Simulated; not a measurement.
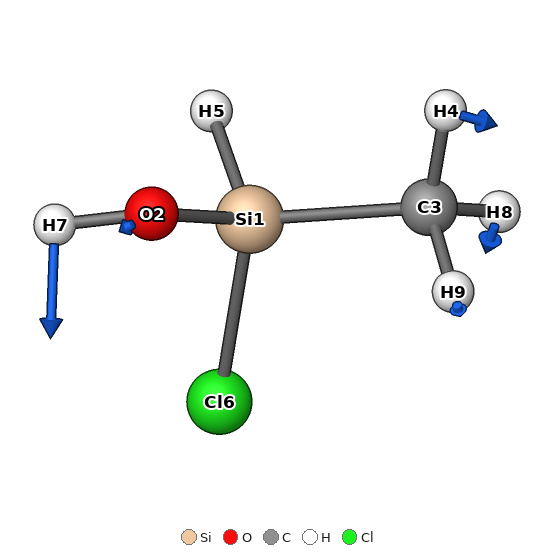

The arrows show one normal mode. Harmonic vibrations computed with RKS PBE0-D4/def2-TZVP at a stationary point of the same level.

### Estimate its harmonic wavenumber.

222 cm⁻¹; it is mode 3 of 21 counted from the lowest.

Time and hardware: the PBE0-D4/def2-TZVP vibrational analysis behind this (9 atoms in its input) took 78 s (wall time) on 4 threads of Arm Neoverse V2. The host was shared, and the program was a development build.
